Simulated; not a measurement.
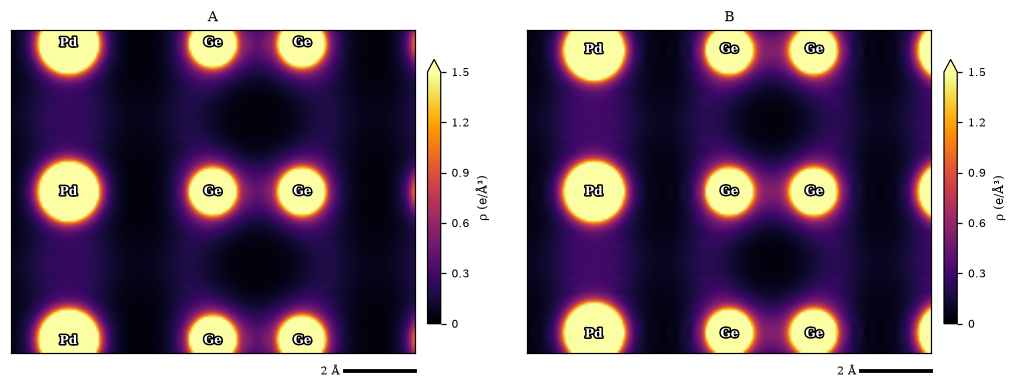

Ge$_{6}$Pd. The valence electron density of two cells that differ in size and shape, on the (11̄0) plane of each (indices in the axes of the calculation cell), at one length scale and on one colour scale; one has 20.9 and the other 24.4 Å³ an atom.

The calculation used DFT PBE, scalar-relativistic, plane waves, PAW.

The density is the valence pseudo-density of a PAW calculation; it isn't the true density close to the nuclei.

The larger cell:

```cif
data_structure
_symmetry_space_group_name_H-M 'P 1'
_symmetry_Int_Tables_number 1
_cell_length_a 4.2627
_cell_length_b 4.2627
_cell_length_c 10.8530
_cell_angle_alpha 90.000
_cell_angle_beta 90.000
_cell_angle_gamma 120.000
_cell_volume 170.78
loop_
_atom_site_label
_atom_site_type_symbol
_atom_site_fract_x
_atom_site_fract_y
_atom_site_fract_z
_atom_site_occupancy
Ge1 Ge 0.33333 0.66667 0.06706 1
Ge2 Ge 0.33333 0.66667 0.30621 1
Ge3 Ge 0.00000 0.00000 0.38193 1
Ge4 Ge 0.00000 0.00000 0.61807 1
Ge5 Ge 0.66667 0.33333 0.93294 1
Ge6 Ge 0.66667 0.33333 0.69379 1
Pd1 Pd 0.00000 0.00000 0.00000 1
```

The smaller cell: a = 4.072 Å, b = 4.072 Å, c = 10.212 Å, α = 90.00°, β = 90.00°, γ = 120.00°.

Question: Which is the denser cell? Describe the effect of the change.

Answer: Panel B is the smaller cell, by 14 % in volume. From the larger cell to the smaller, the shortest Ge–Ge contact goes from 2.56 to 2.43 Å, and the density at its midpoint from 0.41 to 0.53 e/Å³; the pressure goes from −3.2 to 7 GPa.

Of two timed runs behind this (PBE fixed-volume relaxation; inputs of 7 atoms), the shorter took 72 s of wall time and the longer 80 s, on one thread of Intel Xeon 6975P-C (Granite Rapids). Launch command: `dft run input.yaml --threads 1 --pin off --max-ram 2560MiB --backend cpu --events-out ev --progress --plain --runs-dir out`. The hosts were shared, and the program was a development build.
